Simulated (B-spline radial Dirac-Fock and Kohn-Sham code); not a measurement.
Neutral oganesson. Computed with a B-spline radial code: Dirac partial waves in the static Dirac–Fock field with Furness–McCarthy exchange, no polarisation or absorption.

What should this plot look like? A map of the Sherman function for elastic electron scattering over angle and energy (one row an energy, not to scale).

The largest polarisation on this grid is S = 0.96 at 244 eV and 70°. At the highest energy, 132 keV, the extreme is −0.78 near 130°. The model is rough under about 200 eV.

The result:

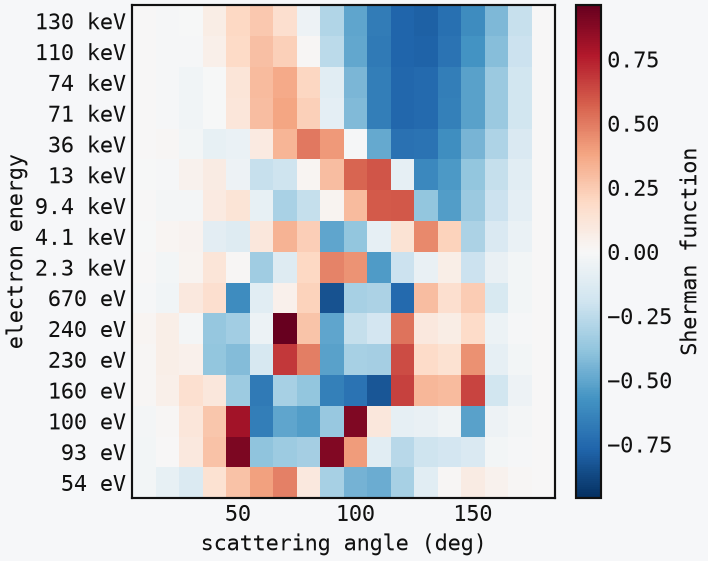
